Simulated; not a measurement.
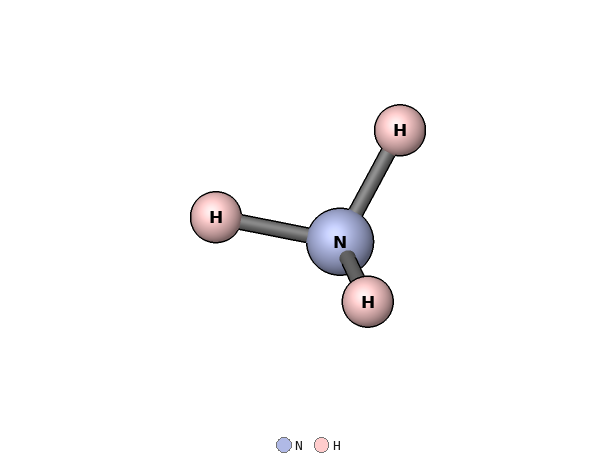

Harmonic vibrations computed with RKS PBE0-D4/def2-TZVP at a stationary point of the same level.

> How many imaginary frequencies does it have?

A minimum: no imaginary frequency, and the lowest mode lies at 1031 cm⁻¹.

> How many vibrational modes are there, and where do they lie?

6 modes: 1031, 1670, 1670, 3502, 3631, 3631 cm⁻¹.

Run time: the PBE0-D4/def2-TZVP vibrational analysis behind this (4 atoms in its input) needed 1.5 s of wall time on 4 threads of Arm Neoverse V1. The host was shared, so the time is rough. The program was a development build.
